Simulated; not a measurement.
# Layer-resolved density of states of B/Pt(111)

The density of states of B/Pt(111), projected onto the atoms of each layer (PBE, 6 × 6 k-points in the plane). Symbols along the top name the layers, the dashed line is the Fermi level. The brightest or darkest 1 % of values share one colour.

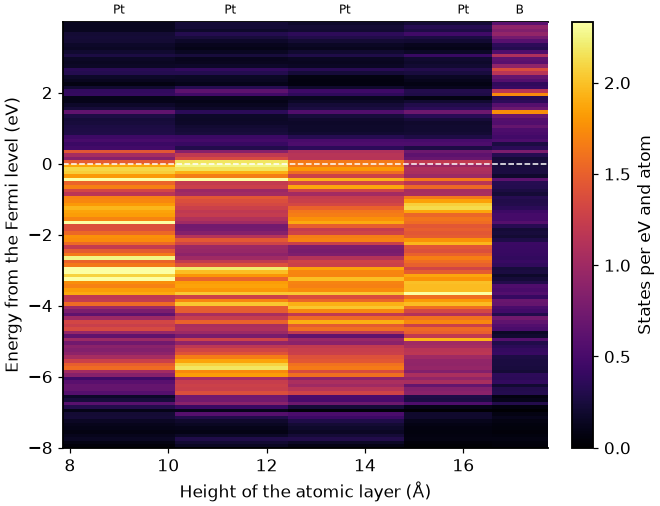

Within 1 eV of the Fermi level the Pt layer at 9.0 Å has the most states, 1.27 per eV and atom, and the B layer at 17.1 Å (one atom a cell, where full layers have four) the fewest, 0.36. There is one B atom to 26.6 Å² of surface. B sits on the upper face alone, in fcc hollows; whether it would rather sit elsewhere isn't told here. The lower face is bare. Spin–orbit coupling is left out.

Values given without a source come from calculations.

Cost of the run (relaxation of atoms and DOS, PBE, BPt16, 17 atoms, k-mesh 6×6×1, cutoff 420 eV): 2.8 min of wall time on 4 threads of Arm Neoverse V1, shared host.
